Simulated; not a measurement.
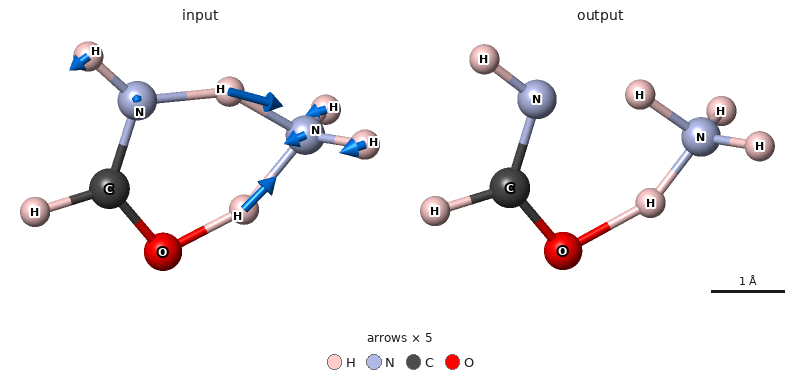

The structure of CH6N2O (coarse preliminary run) before (left) and after (right) a saddle-point search, at one scale. The blue arrows give the displacements, 5 times their true length.

The picture is a ball-and-stick view, seen at a tilt.

The reaction that was planned forms O5–H6, H1–N7 and breaks H1–N2, H6–N7 (atoms numbered from 1 in input order).

These are results of RKS PBE0-D4/def2-SVP, not measurements.

Input file:
```yaml
crystal:
  periodic: [false, false, false]
  atoms:
    - {symbol: H, position_ang: [-0.477410, 0.736457, 0.250173]}
    - {symbol: N, position_ang: [0.499611, 0.319546, 1.075055]}
    - {symbol: C, position_ang: [1.054332, -0.733688, 0.538914]}
    - {symbol: H, position_ang: [1.896748, -1.238895, 1.057044]}
    - {symbol: O, position_ang: [0.696985, -1.233250, -0.570380]}
    - {symbol: H, position_ang: [-0.265476, -0.494358, -0.980229]}
    - {symbol: N, position_ang: [-1.130217, 0.524911, -0.898546]}
    - {symbol: H, position_ang: [0.869754, 0.631706, 1.965491]}
    - {symbol: H, position_ang: [-1.036512, 1.237092, -1.620619]}
    - {symbol: H, position_ang: [-2.107913, 0.250478, -0.816704]}
basis:
  gaussian: {orbitals: def2-SVP}
hamiltonian: {xc: pbe0, dispersion: d4}
saddle:
  f_tol: 0.04
  max_steps: 70
  order_check: false
  mode_guess:
    - [-1.2143, 0.1519, -1.4718]
    - [0.7265, -0.3100, 0.6133]
    - [0.0000, 0.0000, 0.0000]
    - [0.0000, 0.0000, 0.0000]
    - [-0.7515, 0.5769, -0.3200]
    - [1.3972, -1.3381, 0.2590]
    - [-0.1579, 0.9192, 0.9195]
    - [0.0000, 0.0000, 0.0000]
    - [0.0000, 0.0000, 0.0000]
    - [0.0000, 0.0000, 0.0000]
```

**What changed between the two?**

The search converged after 12 steps with a largest force component of 0.00093 eV/Å and a curvature of −3.75 eV/Å² along the mode that it followed. The largest move after the best rigid fit is that of H1, 0.17 Å. Largest moves by element: H 0.17 Å, N 0.07 Å, C 0.01 Å, O 0.01 Å. Some distances before and after: H1–N7 1.338 → 1.136 Å, H6–N7 1.339 → 1.153 Å, H1–N2 1.345 → 1.511 Å, O5–H6 1.281 → 1.398 Å. Among the angles between lasting bonds that change: H1–N7–H6 81.8° → 88.7°, C3–N2–H8 117.0° → 113.2°, H1–N7–H9 116.9° → 114.0°.

Time and hardware: the run behind this (10 atoms in its input) needed 27 s (wall time) on 4 threads (processor not recorded). The program was a development build.
